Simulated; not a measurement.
**Molecular dynamics, with input and output: ZnNH$_{6}$ClO (part 1 of 5)**

The run: molecular dynamics of ZnNH$_{6}$ClO. Method and program: RKS PBE-D4/def2-SVP.

It belongs to a series of runs on one base structure; here: dynamics from the highest image of the converged band. Figures and captions count atoms from 1; the log counts them from 0 in places.

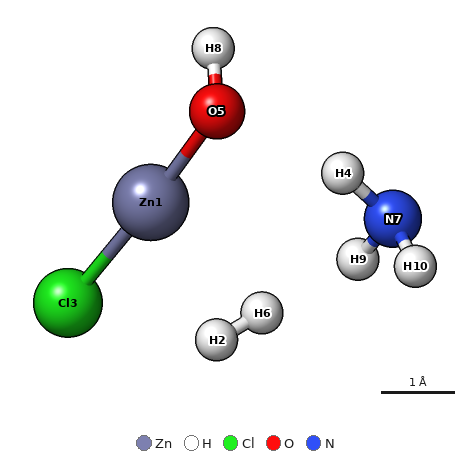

*The structure as given in the input (ball-and-stick view, seen at a tilt; atoms are numbered from 1 in the order of the input). Sticks mark near contacts.*

### Input
```yaml
crystal:
  periodic: [false, false, false]
  atoms:
    - { symbol: Zn, position_ang: [-1.381447, -0.270706, -0.7739] }
    - { symbol: H, position_ang: [0.596876, -1.805296, -0.80275] }
    - { symbol: Cl, position_ang: [-1.382069, -0.306261, -2.884002] }
    - { symbol: H, position_ang: [0.374112, 0.672536, 1.044034] }
    - { symbol: O, position_ang: [-1.476921, -0.201886, 1.023031] }
    - { symbol: H, position_ang: [0.819162, -1.20424, -0.364803] }
    - { symbol: "N", position_ang: [1.295609, 1.058596, 0.771177] }
    - { symbol: H, position_ang: [-2.101185, 0.484731, 1.326735] }
    - { symbol: H, position_ang: [1.269015, 1.264257, -0.236463] }
    - { symbol: H, position_ang: [1.986848, 0.308269, 0.896938] }
basis:
  gaussian: { orbitals: def2-SVP }
hamiltonian:
  xc: pbe
  dispersion: d4
md:
  timestep: 0.5
  n_steps: 200
  ensemble: nve
  temperature: 100.0
  initial_velocities: maxwell_boltzmann
  seed: 10433
```

Machine: 2 threads of Arm Neoverse V1, 24 GiB of memory available, shared host.

Run as:
```bash
dft run input.yaml --threads 2 --pin off --max-ram 3072MiB --backend cpu --events-out ev --progress --plain --runs-dir out
```

### Output
```
Engine: dft, aarch64-unknown-linux-gnu
Functional definition: PBE
  parameter kappa = 0.804
  parameter beta = 0.06672455060314922
  exchange = pbe_x(kappa = kappa, mu = beta*pi^2/3)
  correlation = pbe_c(beta = beta)
1216 factors; their error is unknown
mean field evaluation 1: about -64532.4920 eV, gradient 9.3e1 eV
mean field evaluation 2: about -64368.0309 eV, gradient 2.4e2 eV
mean field evaluation 4: about -64545.6384 eV, gradient 3.3e1 eV
mean field evaluation 8: about -64547.7769 eV, gradient 3.8e-1 eV
mean field evaluation 16: about -64547.7175 eV, gradient 5.8e-5 eV
mean field -64547.71745064 eV, -2372.0848642969 hartree, gradient 5.8e-5 eV, S^2 0.000000; 0 other end points of the search recorded, 0 dependent functions left out
the calculation of the forces begins
reference -64547.71749713 eV, -2372.0848660052 hartree; 34, 34 occupied and 73, 73 virtual orbitals, 1216 factors
md step     0: t =     0.00 fs  T =   100.0 K  F+E_penalty+E_count = -64547.87582441 eV  E_kin = 0.103408 eV  conserved = -64547.77241641 eV  (27 SCF iters)
these checks for a lower state are left out or cut short: starts, cluster_reference, orbital_swaps, neighbouring_geometries, increment
1216 factors; their error is unknown
mean field -64547.71476260 eV, -2372.0847655132 hartree, gradient 6.9e-6 eV, S^2 0.000000; 0 other end points of the search recorded, 0 dependent functions left out
the calculation of the forces begins
reference -64547.71480914 eV, -2372.0847672235 hartree; 34, 34 occupied and 73, 73 virtual orbitals, 1216 factors
md step     1: t =     0.50 fs  T =    97.5 K  F+E_penalty+E_count = -64547.87313742 eV  E_kin = 0.100811 eV  conserved = -64547.77232660 eV  (32 SCF iters)
[... from here on the SCF iterations and repeated set-up lines of each step are left out, up to the last step ...]
md step     2: t =     1.00 fs  T =    91.4 K  F+E_penalty+E_count = -64547.86667783 eV  E_kin = 0.094533 eV  conserved = -64547.77214434 eV  (32 SCF iters)
md step     3: t =     1.50 fs  T =    84.4 K  F+E_penalty+E_count = -64547.85924725 eV  E_kin = 0.087290 eV  conserved = -64547.77195726 eV  (32 SCF iters)
md step     4: t =     2.00 fs  T =    79.2 K  F+E_penalty+E_count = -64547.85375584 eV  E_kin = 0.081914 eV  conserved = -64547.77184224 eV  (32 SCF iters)
md step     5: t =     2.50 fs  T =    77.5 K  F+E_penalty+E_count = -64547.85200173 eV  E_kin = 0.080160 eV  conserved = -64547.77184204 eV  (31 SCF iters)
md step     6: t =     3.00 fs  T =    79.3 K  F+E_penalty+E_count = -64547.85398738 eV  E_kin = 0.082032 eV  conserved = -64547.77195508 eV  (32 SCF iters)
md step     7: t =     3.50 fs  T =    83.0 K  F+E_penalty+E_count = -64547.85795054 eV  E_kin = 0.085817 eV  conserved = -64547.77213348 eV  (31 SCF iters)
md step     8: t =     4.00 fs  T =    85.9 K  F+E_penalty+E_count = -64547.86113371 eV  E_kin = 0.088840 eV  conserved = -64547.77229386 eV  (32 SCF iters)
md step     9: t =     4.50 fs  T =    85.8 K  F+E_penalty+E_count = -64547.86109049 eV  E_kin = 0.088740 eV  conserved = -64547.77235096 eV  (30 SCF iters)
md step    10: t =     5.00 fs  T =    81.9 K  F+E_penalty+E_count = -64547.85699073 eV  E_kin = 0.084725 eV  conserved = -64547.77226570 eV  (31 SCF iters)
md step    11: t =     5.50 fs  T =    75.5 K  F+E_penalty+E_count = -64547.85018972 eV  E_kin = 0.078111 eV  conserved = -64547.77207906 eV  (30 SCF iters)
md step    12: t =     6.00 fs  T =    69.3 K  F+E_penalty+E_count = -64547.84357434 eV  E_kin = 0.071678 eV  conserved = -64547.77189659 eV  (30 SCF iters)
md step    13: t =     6.50 fs  T =    65.9 K  F+E_penalty+E_count = -64547.83994626 eV  E_kin = 0.068123 eV  conserved = -64547.77182373 eV  (32 SCF iters)
md step    14: t =     7.00 fs  T =    66.3 K  F+E_penalty+E_count = -64547.84044343 eV  E_kin = 0.068553 eV  conserved = -64547.77189076 eV  (32 SCF iters)
md step    15: t =     7.50 fs  T =    69.6 K  F+E_penalty+E_count = -64547.84404914 eV  E_kin = 0.072003 eV  conserved = -64547.77204566 eV  (31 SCF iters)
md step    16: t =     8.00 fs  T =    73.7 K  F+E_penalty+E_count = -64547.84836807 eV  E_kin = 0.076170 eV  conserved = -64547.77219848 eV  (32 SCF iters)
md step    17: t =     8.50 fs  T =    76.1 K  F+E_penalty+E_count = -64547.85099909 eV  E_kin = 0.078720 eV  conserved = -64547.77227938 eV  (29 SCF iters)
md step    18: t =     9.00 fs  T =    75.8 K  F+E_penalty+E_count = -64547.85063297 eV  E_kin = 0.078367 eV  conserved = -64547.77226636 eV  (31 SCF iters)
md step    19: t =     9.50 fs  T =    72.8 K  F+E_penalty+E_count = -64547.84742587 eV  E_kin = 0.075246 eV  conserved = -64547.77218036 eV  (31 SCF iters)
md step    20: t =    10.00 fs  T =    68.3 K  F+E_penalty+E_count = -64547.84269380 eV  E_kin = 0.070628 eV  conserved = -64547.77206585 eV  (31 SCF iters)
md step    21: t =    10.50 fs  T =    64.1 K  F+E_penalty+E_count = -64547.83821642 eV  E_kin = 0.066244 eV  conserved = -64547.77197265 eV  (31 SCF iters)
md step    22: t =    11.00 fs  T =    61.4 K  F+E_penalty+E_count = -64547.83544727 eV  E_kin = 0.063507 eV  conserved = -64547.77194033 eV  (33 SCF iters)
md step    23: t =    11.50 fs  T =    60.8 K  F+E_penalty+E_count = -64547.83489606 eV  E_kin = 0.062914 eV  conserved = -64547.77198173 eV  (33 SCF iters)
md step    24: t =    12.00 fs  T =    61.8 K  F+E_penalty+E_count = -64547.83594372 eV  E_kin = 0.063872 eV  conserved = -64547.77207173 eV  (33 SCF iters)
md step    25: t =    12.50 fs  T =    62.9 K  F+E_penalty+E_count = -64547.83723914 eV  E_kin = 0.065082 eV  conserved = -64547.77215716 eV  (33 SCF iters)
md step    26: t =    13.00 fs  T =    63.2 K  F+E_penalty+E_count = -64547.83750834 eV  E_kin = 0.065319 eV  conserved = -64547.77218946 eV  (33 SCF iters)
md step    27: t =    13.50 fs  T =    62.0 K  F+E_penalty+E_count = -64547.83627955 eV  E_kin = 0.064120 eV  conserved = -64547.77215957 eV  (31 SCF iters)
md step    28: t =    14.00 fs  T =    59.9 K  F+E_penalty+E_count = -64547.83401528 eV  E_kin = 0.061914 eV  conserved = -64547.77210174 eV  (31 SCF iters)
md step    29: t =    14.50 fs  T =    57.6 K  F+E_penalty+E_count = -64547.83159864 eV  E_kin = 0.059538 eV  conserved = -64547.77206096 eV  (32 SCF iters)
md step    30: t =    15.00 fs  T =    55.7 K  F+E_penalty+E_count = -64547.82967808 eV  E_kin = 0.057628 eV  conserved = -64547.77205026 eV  (31 SCF iters)
md step    31: t =    15.50 fs  T =    54.5 K  F+E_penalty+E_count = -64547.82845430 eV  E_kin = 0.056404 eV  conserved = -64547.77205011 eV  (33 SCF iters)
md step    32: t =    16.00 fs  T =    54.0 K  F+E_penalty+E_count = -64547.82793207 eV  E_kin = 0.055889 eV  conserved = -64547.77204318 eV  (33 SCF iters)
md step    33: t =    16.50 fs  T =    54.3 K  F+E_penalty+E_count = -64547.82818158 eV  E_kin = 0.056148 eV  conserved = -64547.77203315 eV  (32 SCF iters)
md step    34: t =    17.00 fs  T =    55.4 K  F+E_penalty+E_count = -64547.82930720 eV  E_kin = 0.057272 eV  conserved = -64547.77203546 eV  (32 SCF iters)
md step    35: t =    17.50 fs  T =    57.2 K  F+E_penalty+E_count = -64547.83123723 eV  E_kin = 0.059180 eV  conserved = -64547.77205731 eV  (31 SCF iters)
md step    36: t =    18.00 fs  T =    59.5 K  F+E_penalty+E_count = -64547.83361521 eV  E_kin = 0.061524 eV  conserved = -64547.77209156 eV  (28 SCF iters)
md step    37: t =    18.50 fs  T =    61.7 K  F+E_penalty+E_count = -64547.83589585 eV  E_kin = 0.063770 eV  conserved = -64547.77212554 eV  (31 SCF iters)
md step    38: t =    19.00 fs  T =    63.2 K  F+E_penalty+E_count = -64547.83753055 eV  E_kin = 0.065379 eV  conserved = -64547.77215127 eV  (31 SCF iters)
md step    39: t =    19.50 fs  T =    63.8 K  F+E_penalty+E_count = -64547.83810301 eV  E_kin = 0.065939 eV  conserved = -64547.77216400 eV  (32 SCF iters)
md step    40: t =    20.00 fs  T =    63.1 K  F+E_penalty+E_count = -64547.83742760 eV  E_kin = 0.065273 eV  conserved = -64547.77215453 eV  (33 SCF iters)
md step    41: t =    20.50 fs  T =    61.5 K  F+E_penalty+E_count = -64547.83569824 eV  E_kin = 0.063586 eV  conserved = -64547.77211209 eV  (31 SCF iters)
md step    42: t =    21.00 fs  T =    59.6 K  F+E_penalty+E_count = -64547.83363026 eV  E_kin = 0.061588 eV  conserved = -64547.77204197 eV  (32 SCF iters)
md step    43: t =    21.50 fs  T =    58.4 K  F+E_penalty+E_count = -64547.83233941 eV  E_kin = 0.060359 eV  conserved = -64547.77198053 eV  (31 SCF iters)
md step    44: t =    22.00 fs  T =    58.8 K  F+E_penalty+E_count = -64547.83276279 eV  E_kin = 0.060782 eV  conserved = -64547.77198093 eV  (31 SCF iters)
md step    45: t =    22.50 fs  T =    60.7 K  F+E_penalty+E_count = -64547.83486317 eV  E_kin = 0.062795 eV  conserved = -64547.77206804 eV  (31 SCF iters)
md step    46: t =    23.00 fs  T =    63.0 K  F+E_penalty+E_count = -64547.83729912 eV  E_kin = 0.065100 eV  conserved = -64547.77219918 eV  (31 SCF iters)
md step    47: t =    23.50 fs  T =    63.6 K  F+E_penalty+E_count = -64547.83808201 eV  E_kin = 0.065796 eV  conserved = -64547.77228610 eV  (31 SCF iters)
md step    48: t =    24.00 fs  T =    61.5 K  F+E_penalty+E_count = -64547.83588393 eV  E_kin = 0.063618 eV  conserved = -64547.77226558 eV  (33 SCF iters)
md step    49: t =    24.50 fs  T =    56.9 K  F+E_penalty+E_count = -64547.83099779 eV  E_kin = 0.058852 eV  conserved = -64547.77214531 eV  (32 SCF iters)
md step    50: t =    25.00 fs  T =    51.5 K  F+E_penalty+E_count = -64547.82524055 eV  E_kin = 0.053247 eV  conserved = -64547.77199339 eV  (33 SCF iters)
md step    51: t =    25.50 fs  T =    47.4 K  F+E_penalty+E_count = -64547.82093660 eV  E_kin = 0.049048 eV  conserved = -64547.77188826 eV  (31 SCF iters)
md step    52: t =    26.00 fs  T =    46.3 K  F+E_penalty+E_count = -64547.81971583 eV  E_kin = 0.047841 eV  conserved = -64547.77187448 eV  (33 SCF iters)
md step    53: t =    26.50 fs  T =    48.2 K  F+E_penalty+E_count = -64547.82180182 eV  E_kin = 0.049851 eV  conserved = -64547.77195039 eV  (31 SCF iters)
md step    54: t =    27.00 fs  T =    52.2 K  F+E_penalty+E_count = -64547.82601112 eV  E_kin = 0.053931 eV  conserved = -64547.77208045 eV  (29 SCF iters)
md step    55: t =    27.50 fs  T =    56.2 K  F+E_penalty+E_count = -64547.83030648 eV  E_kin = 0.058095 eV  conserved = -64547.77221129 eV  (32 SCF iters)
md step    56: t =    28.00 fs  T =    58.4 K  F+E_penalty+E_count = -64547.83265184 eV  E_kin = 0.060367 eV  conserved = -64547.77228529 eV  (33 SCF iters)
md step    57: t =    28.50 fs  T =    57.7 K  F+E_penalty+E_count = -64547.83192575 eV  E_kin = 0.059666 eV  conserved = -64547.77226011 eV  (32 SCF iters)
md step    58: t =    29.00 fs  T =    54.6 K  F+E_penalty+E_count = -64547.82856266 eV  E_kin = 0.056426 eV  conserved = -64547.77213649 eV  (32 SCF iters)
md step    59: t =    29.50 fs  T =    50.8 K  F+E_penalty+E_count = -64547.82450429 eV  E_kin = 0.052529 eV  conserved = -64547.77197491 eV  (31 SCF iters)
md step    60: t =    30.00 fs  T =    48.7 K  F+E_penalty+E_count = -64547.82224094 eV  E_kin = 0.050368 eV  conserved = -64547.77187278 eV  (33 SCF iters)
md step    61: t =    30.50 fs  T =    49.7 K  F+E_penalty+E_count = -64547.82332166 eV  E_kin = 0.051419 eV  conserved = -64547.77190225 eV  (31 SCF iters)
md step    62: t =    31.00 fs  T =    53.4 K  F+E_penalty+E_count = -64547.82729222 eV  E_kin = 0.055243 eV  conserved = -64547.77204952 eV  (31 SCF iters)
md step    63: t =    31.50 fs  T =    57.7 K  F+E_penalty+E_count = -64547.83191026 eV  E_kin = 0.059688 eV  conserved = -64547.77222181 eV  (32 SCF iters)
md step    64: t =    32.00 fs  T =    60.2 K  F+E_penalty+E_count = -64547.83452944 eV  E_kin = 0.062212 eV  conserved = -64547.77231788 eV  (32 SCF iters)
md step    65: t =    32.50 fs  T =    59.3 K  F+E_penalty+E_count = -64547.83364785 eV  E_kin = 0.061356 eV  conserved = -64547.77229191 eV  (32 SCF iters)
md step    66: t =    33.00 fs  T =    55.6 K  F+E_penalty+E_count = -64547.82963237 eV  E_kin = 0.057461 eV  conserved = -64547.77217088 eV  (32 SCF iters)
md step    67: t =    33.50 fs  T =    50.6 K  F+E_penalty+E_count = -64547.82433290 eV  E_kin = 0.052308 eV  conserved = -64547.77202520 eV  (32 SCF iters)
md step    68: t =    34.00 fs  T =    46.5 K  F+E_penalty+E_count = -64547.82000865 eV  E_kin = 0.048084 eV  conserved = -64547.77192470 eV  (32 SCF iters)
md step    69: t =    34.50 fs  T =    44.8 K  F+E_penalty+E_count = -64547.81823588 eV  E_kin = 0.046328 eV  conserved = -64547.77190826 eV  (31 SCF iters)
md step    70: t =    35.00 fs  T =    45.7 K  F+E_penalty+E_count = -64547.81928092 eV  E_kin = 0.047305 eV  conserved = -64547.77197569 eV  (31 SCF iters)
md step    71: t =    35.50 fs  T =    48.4 K  F+E_penalty+E_count = -64547.82209601 eV  E_kin = 0.050004 eV  conserved = -64547.77209206 eV  (32 SCF iters)
md step    72: t =    36.00 fs  T =    50.9 K  F+E_penalty+E_count = -64547.82488026 eV  E_kin = 0.052682 eV  conserved = -64547.77219815 eV  (32 SCF iters)
md step    73: t =    36.50 fs  T =    52.0 K  F+E_penalty+E_count = -64547.82601212 eV  E_kin = 0.053778 eV  conserved = -64547.77223402 eV  (28 SCF iters)
md step    74: t =    37.00 fs  T =    51.1 K  F+E_penalty+E_count = -64547.82496854 eV  E_kin = 0.052795 eV  conserved = -64547.77217388 eV  (32 SCF iters)
md step    75: t =    37.50 fs  T =    49.0 K  F+E_penalty+E_count = -64547.82269495 eV  E_kin = 0.050643 eV  conserved = -64547.77205154 eV  (31 SCF iters)
md step    76: t =    38.00 fs  T =    47.5 K  F+E_penalty+E_count = -64547.82105989 eV  E_kin = 0.049111 eV  conserved = -64547.77194931 eV  (31 SCF iters)
md step    77: t =    38.50 fs  T =    48.0 K  F+E_penalty+E_count = -64547.82161835 eV  E_kin = 0.049681 eV  conserved = -64547.77193693 eV  (31 SCF iters)
md step    78: t =    39.00 fs  T =    50.8 K  F+E_penalty+E_count = -64547.82456254 eV  E_kin = 0.052544 eV  conserved = -64547.77201846 eV  (32 SCF iters)
md step    79: t =    39.50 fs  T =    54.7 K  F+E_penalty+E_count = -64547.82865865 eV  E_kin = 0.056527 eV  conserved = -64547.77213193 eV  (31 SCF iters)
md step    80: t =    40.00 fs  T =    58.0 K  F+E_penalty+E_count = -64547.83215503 eV  E_kin = 0.059949 eV  conserved = -64547.77220602 eV  (32 SCF iters)
md step    81: t =    40.50 fs  T =    59.6 K  F+E_penalty+E_count = -64547.83387571 eV  E_kin = 0.061669 eV  conserved = -64547.77220639 eV  (32 SCF iters)
md step    82: t =    41.00 fs  T =    59.6 K  F+E_penalty+E_count = -64547.83377280 eV  E_kin = 0.061627 eV  conserved = -64547.77214551 eV  (32 SCF iters)
md step    83: t =    41.50 fs  T =    58.7 K  F+E_penalty+E_count = -64547.83275821 eV  E_kin = 0.060694 eV  conserved = -64547.77206421 eV  (32 SCF iters)
md step    84: t =    42.00 fs  T =    58.1 K  F+E_penalty+E_count = -64547.83207870 eV  E_kin = 0.060071 eV  conserved = -64547.77200731 eV  (30 SCF iters)
md step    85: t =    42.50 fs  T =    58.6 K  F+E_penalty+E_count = -64547.83260882 eV  E_kin = 0.060603 eV  conserved = -64547.77200607 eV  (31 SCF iters)
md step    86: t =    43.00 fs  T =    60.2 K  F+E_penalty+E_count = -64547.83435941 eV  E_kin = 0.062294 eV  conserved = -64547.77206514 eV  (31 SCF iters)
md step    87: t =    43.50 fs  T =    62.1 K  F+E_penalty+E_count = -64547.83641670 eV  E_kin = 0.064261 eV  conserved = -64547.77215540 eV  (31 SCF iters)
md step    88: t =    44.00 fs  T =    63.0 K  F+E_penalty+E_count = -64547.83740942 eV  E_kin = 0.065187 eV  conserved = -64547.77222204 eV  (31 SCF iters)
md step    89: t =    44.50 fs  T =    62.0 K  F+E_penalty+E_count = -64547.83635366 eV  E_kin = 0.064139 eV  conserved = -64547.77221430 eV  (31 SCF iters)
md step    90: t =    45.00 fs  T =    59.3 K  F+E_penalty+E_count = -64547.83341369 eV  E_kin = 0.061291 eV  conserved = -64547.77212316 eV  (31 SCF iters)
md step    91: t =    45.50 fs  T =    56.1 K  F+E_penalty+E_count = -64547.83001440 eV  E_kin = 0.058016 eV  conserved = -64547.77199819 eV  (28 SCF iters)
md step    92: t =    46.00 fs  T =    54.3 K  F+E_penalty+E_count = -64547.82806480 eV  E_kin = 0.056142 eV  conserved = -64547.77192330 eV  (31 SCF iters)
md step    93: t =    46.50 fs  T =    54.9 K  F+E_penalty+E_count = -64547.82870359 eV  E_kin = 0.056752 eV  conserved = -64547.77195136 eV  (31 SCF iters)
md step    94: t =    47.00 fs  T =    57.5 K  F+E_penalty+E_count = -64547.83150596 eV  E_kin = 0.059445 eV  conserved = -64547.77206108 eV  (31 SCF iters)
md step    95: t =    47.50 fs  T =    60.6 K  F+E_penalty+E_count = -64547.83480195 eV  E_kin = 0.062628 eV  conserved = -64547.77217360 eV  (33 SCF iters)
md step    96: t =    48.00 fs  T =    62.5 K  F+E_penalty+E_count = -64547.83684189 eV  E_kin = 0.064622 eV  conserved = -64547.77221943 eV  (32 SCF iters)
md step    97: t =    48.50 fs  T =    62.6 K  F+E_penalty+E_count = -64547.83686750 eV  E_kin = 0.064686 eV  conserved = -64547.77218174 eV  (33 SCF iters)
md step    98: t =    49.00 fs  T =    61.2 K  F+E_penalty+E_count = -64547.83540584 eV  E_kin = 0.063313 eV  conserved = -64547.77209324 eV  (31 SCF iters)
md step    99: t =    49.50 fs  T =    59.8 K  F+E_penalty+E_count = -64547.83379808 eV  E_kin = 0.061794 eV  conserved = -64547.77200448 eV  (32 SCF iters)
md step   100: t =    50.00 fs  T =    59.4 K  F+E_penalty+E_count = -64547.83342425 eV  E_kin = 0.061469 eV  conserved = -64547.77195572 eV  (33 SCF iters)
md step   101: t =    50.50 fs  T =    61.0 K  F+E_penalty+E_count = -64547.83505255 eV  E_kin = 0.063084 eV  conserved = -64547.77196835 eV  (31 SCF iters)
md step   102: t =    51.00 fs  T =    64.3 K  F+E_penalty+E_count = -64547.83848501 eV  E_kin = 0.066441 eV  conserved = -64547.77204389 eV  (31 SCF iters)
md step   103: t =    51.50 fs  T =    68.1 K  F+E_penalty+E_count = -64547.84254372 eV  E_kin = 0.070385 eV  conserved = -64547.77215829 eV  (30 SCF iters)
md step   104: t =    52.00 fs  T =    70.8 K  F+E_penalty+E_count = -64547.84547593 eV  E_kin = 0.073217 eV  conserved = -64547.77225864 eV  (32 SCF iters)
md step   105: t =    52.50 fs  T =    71.1 K  F+E_penalty+E_count = -64547.84578603 eV  E_kin = 0.073503 eV  conserved = -64547.77228296 eV  (33 SCF iters)
md step   106: t =    53.00 fs  T =    68.6 K  F+E_penalty+E_count = -64547.84316625 eV  E_kin = 0.070963 eV  conserved = -64547.77220347 eV  (33 SCF iters)
md step   107: t =    53.50 fs  T =    64.6 K  F+E_penalty+E_count = -64547.83887892 eV  E_kin = 0.066819 eV  conserved = -64547.77206035 eV  (32 SCF iters)
md step   108: t =    54.00 fs  T =    61.1 K  F+E_penalty+E_count = -64547.83511489 eV  E_kin = 0.063169 eV  conserved = -64547.77194634 eV  (32 SCF iters)
md step   109: t =    54.50 fs  T =    59.6 K  F+E_penalty+E_count = -64547.83360858 eV  E_kin = 0.061674 eV  conserved = -64547.77193451 eV  (29 SCF iters)
md step   110: t =    55.00 fs  T =    60.5 K  F+E_penalty+E_count = -64547.83454333 eV  E_kin = 0.062522 eV  conserved = -64547.77202173 eV  (31 SCF iters)
md step   111: t =    55.50 fs  T =    62.3 K  F+E_penalty+E_count = -64547.83659717 eV  E_kin = 0.064462 eV  conserved = -64547.77213551 eV  (33 SCF iters)
```

Timing: the PBE-D4/def2-SVP dynamics run behind this (10 atoms in its input) took 6.8 min on 2 threads of Arm Neoverse V1. The machine was shared, so the time is rough. The program was a development build.
